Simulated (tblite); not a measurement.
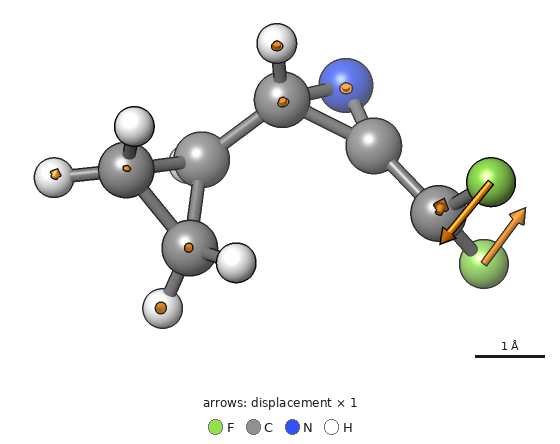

A relaxation of C6H6F2N (multiplicity 2). The starting structure is drawn; orange arrows show the displacements, at their true length. The two geometries are superimposed by the best rigid fit.

The picture is a ball-and-stick view, seen face on.

Theory: GFN2-xTB geometry optimisation, gas phase in tblite 0.8.0. 

Which element moves most?

Fluorine: up to 1.20 Å, against 0.30 Å for carbon.

What happened in the run?

After 75 geometry steps the energy has fallen by 110.7 kJ/mol. An F atom moves most after the best rigid fit: 1.20 Å. By element the largest moves are F 1.20 Å, C 0.30 Å, N 0.22 Å, H 0.19 Å. Near-neighbour distances that change, for instance: C–C 1.483 → 1.338 Å, C–C 1.519 → 1.465 Å, C–F 1.370 → 1.324 Å, C–H 1.124 → 1.079 Å. Among the angles between lasting bonds that change: F–C–C 114.2° → 125.9°, F–C–C 115.0° → 123.7°, C–C–C 113.6° → 121.4°.

Run time: the GFN2-xTB geometry optimisation behind this (15 atoms in its input) took 1.4 s on one thread of AMD EPYC, with a peak memory of 0.18 GiB. The host was shared with other jobs.
